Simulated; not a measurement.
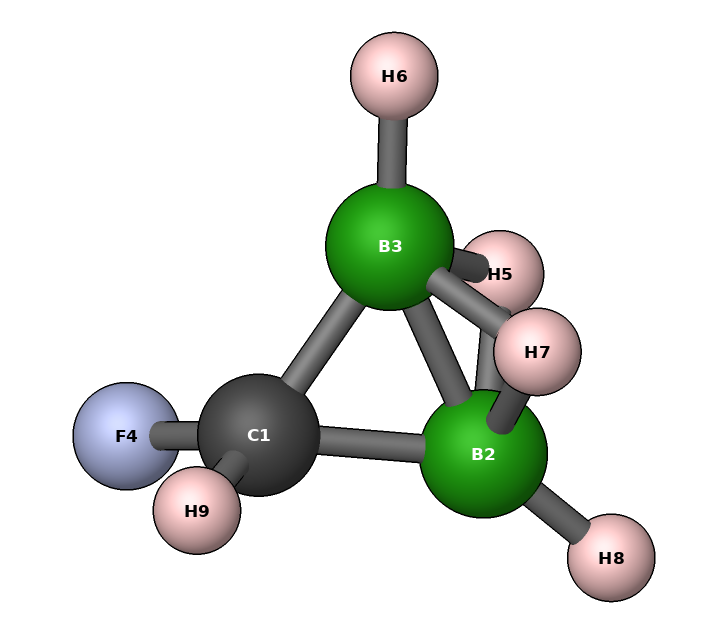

The questions are on Mulliken charges. The geometry was computed by an optimisation with PBE0-D4/def2-TZVP. No frequency run is at hand to confirm it as a minimum. Level of theory: RKS PBE0-D4/def2-TZVP.

Give the Mulliken charges atom by atom.

```tsv
atom	value (e)
C1	0.06
B2	−0.19
B3	−0.19
F4	−0.23
H5	0.17
H6	0.07
H7	0.15
H8	0.07
H9	0.10
```

Mulliken values depend strongly on the basis set and can even reverse the polarity of a bond.

Time and hardware: the PBE0-D4/def2-TZVP run behind this (9 atoms in its input) took 19 s on 2 threads of Arm Neoverse V1. The host was shared with other jobs. The program was a development build.
